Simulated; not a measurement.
# Electrostatic potential of graphene on Ru(0001)

A slab of graphene on Ru(0001) between vacuum on both sides (PBE-D3(BJ), 18 × 18 k-points in the plane). The curve is the electrostatic potential energy of an electron, averaged over planes parallel to the surface; zero is the Fermi level.

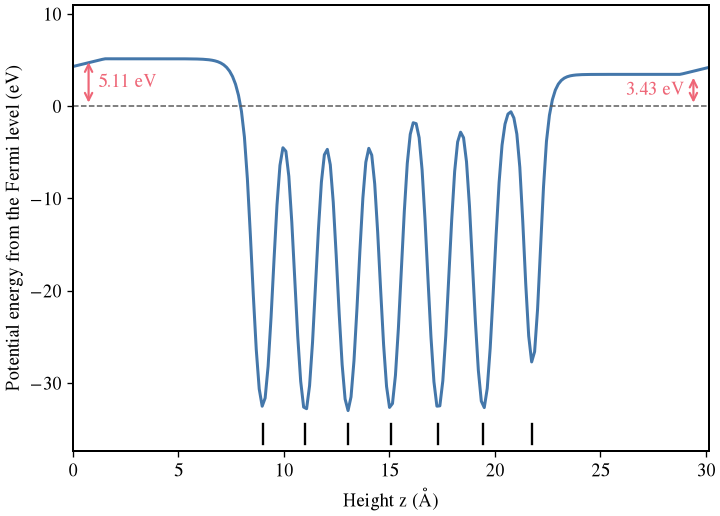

Away from the slab the potential is flat, and its height above the Fermi level is the work function: 3.43 eV on the upper face and 5.11 eV on the lower one. The difference of 1.68 eV is the step that the slab's dipole makes between its two sides. The kink at the cell's edge is the counter-step of the dipole correction. The ticks at the foot mark the seven atomic layers, 12.8 Å from the first to the last. Near the atoms the curve depends on how their cores are smoothed; only its flat parts count here. With so few layers the work function can still change by about a tenth of an eV as the slab grows.

Values given without a source come from calculations.

Cost of the run (relaxation of atoms, PBE+D3(BJ), Ru3C, 8 atoms, k-mesh 18×18×1, cutoff 420 eV): 30 s of wall time on 2 threads of AMD EPYC 9R45 (Zen 5), shared host.
